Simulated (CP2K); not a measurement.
# Thionyl fluoride: bond lengths and angles

Thionyl fluoride (SOF₂), its geometry optimised with PBE in CP2K.

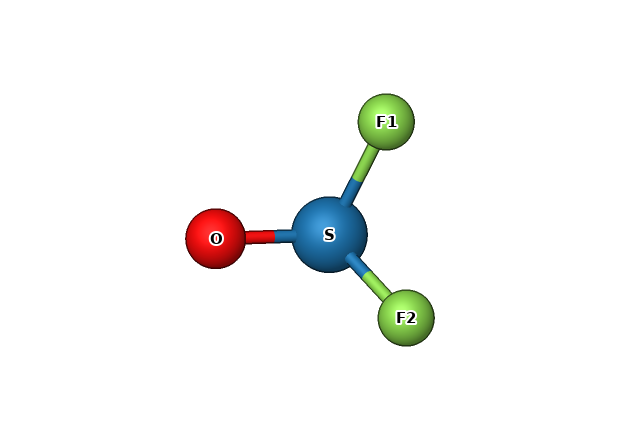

The atoms don't lie in one plane. Among the bonds the shortest is an O–S bond with 1.435 Å, the longest an S–F bond with 1.624 Å.

| bond | length (Å) |
| --- | --- |
| O–S | 1.435 |
| S–F1 | 1.617 |
| S–F2 | 1.624 |

| angle | degrees |
| --- | --- |
| O–S–F1 | 105.7 |
| O–S–F2 | 107.1 |
| F1–S–F2 | 92.3 |

Cost of the run (CP2K, relaxation, PBE, F2OS, 4 atoms, basis TZV2P-MOLOPT): 85 s of wall time on 2 threads of Arm Neoverse V1, shared host.
